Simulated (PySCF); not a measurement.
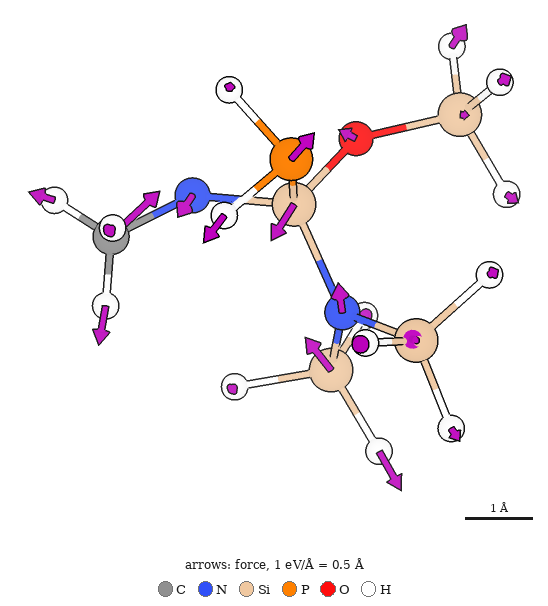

Starting geometry of CH$_{15}$N$_{2}$OPSi$_{4}$ with the computed forces as purple arrows. The picture is a ball-and-stick view, seen at a tilt.

The start comes from GFN2-xTB. Its atoms were then displaced at random by about 0.01 Å.

Level of theory: PBE0-D3(BJ)/def2-SVP geometry optimisation, gas phase (PySCF). 

Q: What follows when this structure is relaxed?

A: It isn't relaxed: the largest force vector, on the C atom, is 2.23 eV/Å. The final displacements have little in common with the starting forces (cosine between the two patterns 0.01). After 22 geometry steps the energy has fallen by 12.8 kcal/mol. An H atom moves most after the best rigid fit: 1.30 Å. Largest moves by element: H 1.30 Å, Si 0.25 Å, C 0.24 Å, N 0.24 Å, O 0.17 Å, P 0.12 Å. Among the contacts that change: H–Si 1.426 → 1.494 Å, P–Si 2.206 → 2.261 Å, H–P 1.381 → 1.429 Å, H–Si 1.447 → 1.490 Å. Bond angles that change, for instance: N–Si–N 115.0° → 107.3°, O–Si–H 101.3° → 107.8°, N–Si–H 107.1° → 112.6°. Cost: 14 min on 1 thread of Intel(R) Xeon(R) Platinum 8488C, with other jobs on the host.
